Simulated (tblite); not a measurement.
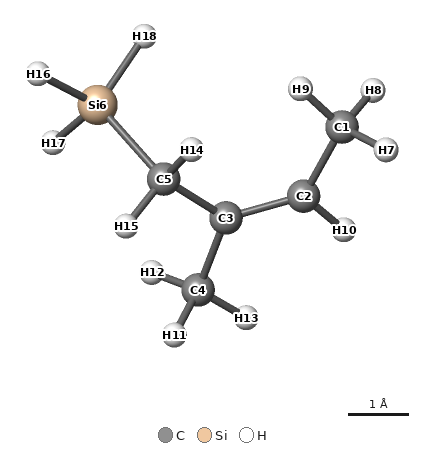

This is the input geometry for a relaxation of C₅H₁₂Si. A ball-and-stick model, seen at a tilt.

Theory: tblite 0.8.0, GFN2-xTB geometry optimisation, gas phase.

```xyz
18

C    -1.0175   -2.0910   -0.4982
C    -1.2216   -0.6121   -0.6995
C    -0.5617    0.3877   -0.0654
C    -0.9082    1.8327   -0.4130
C     0.4651    0.2039    1.0319
Si    2.2561    0.2943    0.4891
H    -1.9341   -2.5241   -0.0782
H    -0.8326   -2.5565   -1.4624
H    -0.1825   -2.3423    0.1565
H    -1.9725   -0.3696   -1.4351
H    -1.2674    2.3479    0.4863
H    -0.0306    2.3463   -0.7866
H    -1.6968    1.9010   -1.1554
H     0.3143   -0.7484    1.5386
H     0.2940    0.9757    1.7987
H     3.1439    0.1360    1.6871
H     2.5600    1.6153   -0.1284
H     2.5832   -0.7905   -0.4777
```

> Where does the relaxation end?

The energy falls by 0.112 eV in 69 geometry steps. H18 moves most after the best rigid fit: 0.29 Å. Largest moves by element: H 0.29 Å, Si 0.14 Å, C 0.12 Å. Among the contacts that change: C5–Si6 1.874 → 1.908 Å, Si6–H16 1.499 → 1.466 Å, C2–C3 1.355 → 1.328 Å, C3–C4 1.526 → 1.501 Å. Bond angles that change, for instance: C3–C5–Si6 115.6° → 111.7°, C2–C3–C4 118.8° → 121.1°, C2–C1–H9 114.2° → 112.2°.

Step by step:

| step | E − E(0), eV |
| --- | --- |
| 0 | 0.0000 |
| 1 | -0.0518 |
| 2 | -0.0705 |
| 3 | -0.0766 |
| 4 | -0.0824 |
| 5 | -0.0852 |
| 6 | -0.0875 |
| 7 | -0.0889 |
| 8 | -0.0903 |
| 9 | -0.0912 |
| 10 | -0.0921 |
| 13 | -0.0950 |
| 16 | -0.0979 |
| 19 | -0.1003 |
| 22 | -0.1021 |
| 26 | -0.1042 |
| 29 | -0.1049 |
| 32 | -0.1055 |
| 35 | -0.1058 |
| 38 | -0.1062 |
| 41 | -0.1066 |
| 44 | -0.1070 |
| 47 | -0.1078 |
| 50 | -0.1089 |
| 53 | -0.1098 |
| 57 | -0.1108 |
| 60 | -0.1114 |
| 63 | -0.1118 |
| 66 | -0.1119 |
| 69 | -0.1119 |

The structure at the end:

```xyz
18

C    -0.9040   -2.0557   -0.4863
C    -1.1451   -0.5948   -0.6947
C    -0.5982    0.4136   -0.0250
C    -0.9297    1.8381   -0.3605
C     0.3985    0.2557    1.0812
Si    2.1861    0.1989    0.4157
H    -1.8035   -2.5323   -0.0920
H    -0.6732   -2.5315   -1.4395
H    -0.0819   -2.2427    0.1978
H    -1.8602   -0.3709   -1.4773
H    -1.4261    2.3195    0.4830
H    -0.0166    2.3950   -0.5697
H    -1.5842    1.9006   -1.2266
H     0.1965   -0.6483    1.6552
H     0.3026    1.0956    1.7711
H     3.0981   -0.0145    1.5430
H     2.5130    1.4697   -0.2357
H     2.3191   -0.8899   -0.5517
```

After the run, drawn alike:

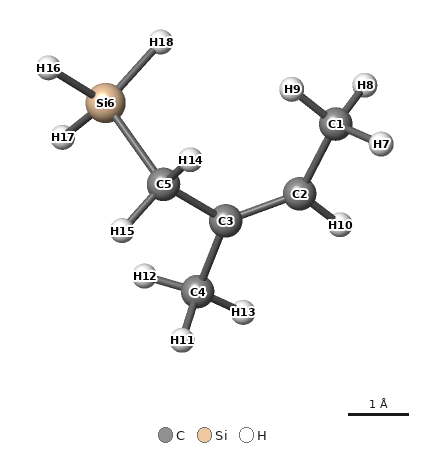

Cost: the GFN2-xTB geometry optimisation behind this (18 atoms in its input) needed 0.7 s of wall time on one thread of Arm Neoverse N1, with a peak memory of 0.18 GiB. The host was shared, so the time is rough.
